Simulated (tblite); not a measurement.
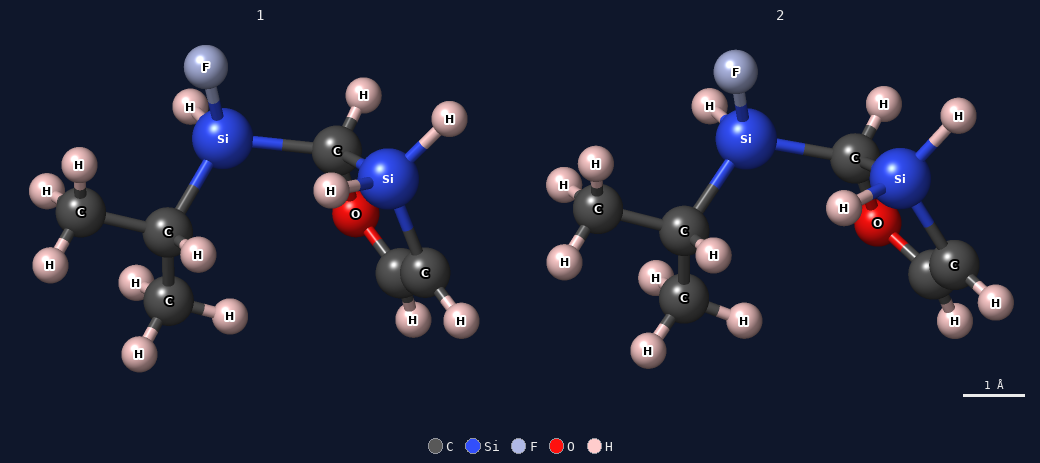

Two geometries of C$_{6}$H$_{13}$FOSi$_{2}$, drawn at one scale. One is the start of a relaxation, the other its converged end. A ball-and-stick model, seen at a tilt.

These are results of GFN2-xTB geometry optimisation, gas phase in tblite 0.8.0, not measurements. 

Q: Which geometry has the lower energy?

A: Structure 1 is the relaxed one. An H atom moves most after the best rigid fit: 0.41 Å. By element the largest moves are H 0.41 Å, F 0.25 Å, C 0.21 Å, O 0.20 Å, Si 0.16 Å. Near-neighbour distances that change, for instance: C–O 1.395 → 1.338 Å, C–Si 1.856 → 1.900 Å, H–Si 1.499 → 1.458 Å, F–Si 1.590 → 1.628 Å. Among the angles between lasting bonds that change: Si–C–Si 105.8° → 117.6°, Si–C–O 118.2° → 107.2°, Si–C–H 122.7° → 129.6°. Over 84 geometry steps the energy falls by 40.9 kJ/mol. The run took 1.7 s on 1 thread of Arm Neoverse N1, on a shared host.
